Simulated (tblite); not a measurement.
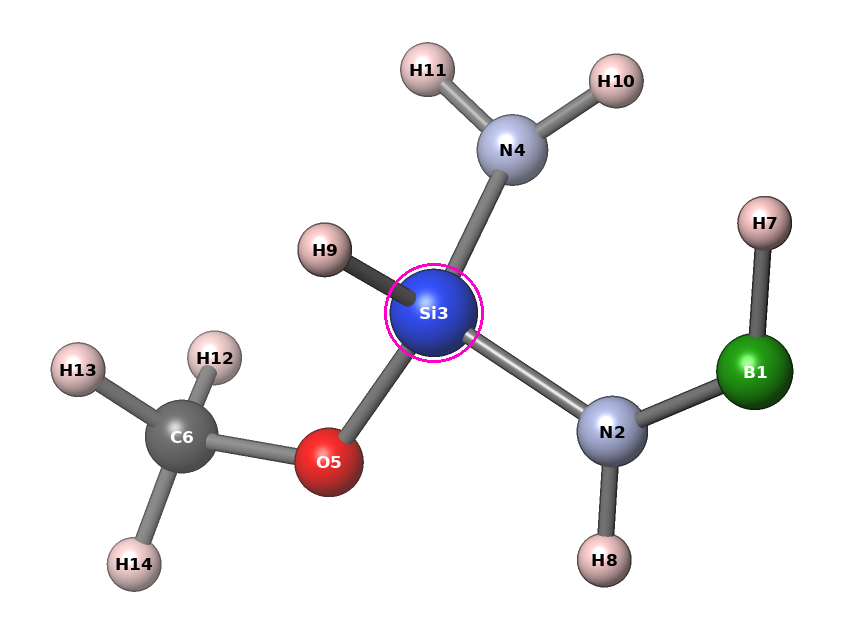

Distant atoms are faded towards the background colour. Circles mark the stereogenic atoms. Charge 0, doublet. Computed geometry: GFN2-xTB optimisation. A GFN2-xTB frequency run at this geometry shows a minimum.

> Assign CIP descriptors.

Si3: R (priorities O5 > N2 > N4 > H9).

> Give a SMILES with the stereochemistry.

[BH]N[Si@@H](N)OC

Time and hardware: the GFN2-xTB harmonic vibrations run behind this took 0.28 s of wall time on one thread of Arm Neoverse V2. Shared host.
